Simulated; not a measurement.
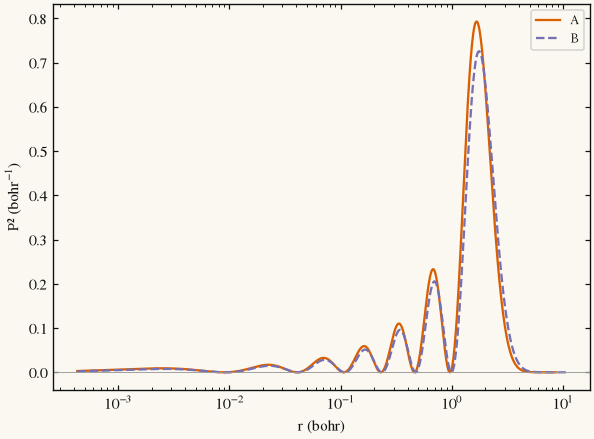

Two nuclei with the same 116 electrons, [Rn] 5f14 6d10 7s2 7p4, were computed: Ts⁺; Z = 115.75 with 116 electrons. Computed with the in-house radial solver: scalar-relativistic Kohn-Sham, PBE, spin-unpolarised, spherical densities, finite nucleus.

The plot shows P² of the 7s orbital in both runs (large components where relativistic).

Question: Which curve belongs to which run?

Answer: A is Ts⁺ (⟨r⟩ = 1.85 bohr, eigenvalue −32.6 eV); B is Z = 115.75 with 116 electrons (⟨r⟩ = 1.98 bohr, eigenvalue −19.0 eV). The larger nuclear charge pulls the orbital in.

Of two timed runs behind this, the shorter took 0.15 s of wall time and the longer 0.17 s, on one thread (processor not recorded).
